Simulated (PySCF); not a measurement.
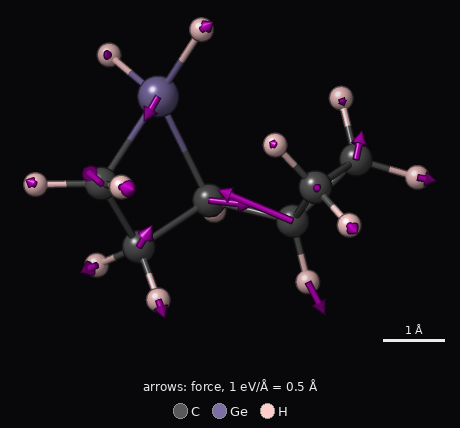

Starting geometry of C6H12Ge with the computed forces as purple arrows. Style: ball-and-stick. Shown face on.

The start comes from GFN2-xTB. Its atoms were then displaced at random by about 0.01 Å.

Theory: PySCF 2.14.0, density-fitted response routines, PBE0-D3(BJ)/def2-SVP geometry optimisation, gas phase. 

Q: Is this structure relaxed? If not, where do the atoms go?

A: It isn't relaxed: the largest force vector, on a C atom, is 2.75 eV/Å. The final displacements follow the starting forces only in part (cosine between the two patterns 0.35). The largest moves after the best rigid fit, 0.093 Å, are those of H atoms. By element the largest moves are H 0.093 Å, Ge 0.059 Å, C 0.050 Å. Near-neighbour distances that change, for instance: C–C 1.552 → 1.507 Å, C–H 1.064 → 1.098 Å, C–C 1.466 → 1.499 Å, C–Ge 2.004 → 1.974 Å. Bond angles that change, for instance: C–C–H 120.2° → 114.7°, C–C–H 119.1° → 114.1°, C–C–C 119.3° → 123.3°. The energy falls by 19.7 kJ/mol in 5 geometry steps.

The PBE0-D3(BJ)/def2-SVP geometry optimisation behind this (19 atoms in its input) took 1.8 min of wall time on one thread of Arm Neoverse V2, with a peak memory of 0.76 GiB. The host was shared, so the time is rough.
